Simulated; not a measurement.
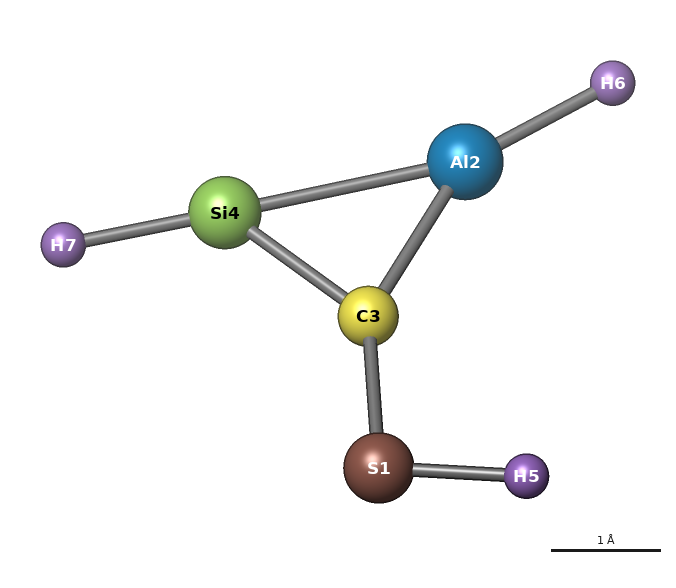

The view is orthographic, and the bar gives the scale. Computed geometry: PBE-D4/def2-SVP optimisation. No frequency run is at hand to confirm it as a minimum.

Write Cartesian coordinates in Å in the frame of the picture: x to the right, y up, z towards the viewer, origin at the mean of the atomic positions.

```xyz
7
CH3AlSSi
S    0.02  -1.72   1.24
Al   0.81   1.09  -0.72
C   -0.08  -0.33   0.23
Si  -1.40   0.62  -0.56
H    1.37  -1.80   1.42
H    2.17   1.81  -1.14
H   -2.88   0.33  -0.47
```

Time and hardware: the run behind this (7 atoms in its input) took 20 s of wall time on 2 threads of Arm Neoverse V2. The host was shared with other jobs. The program was a development build.
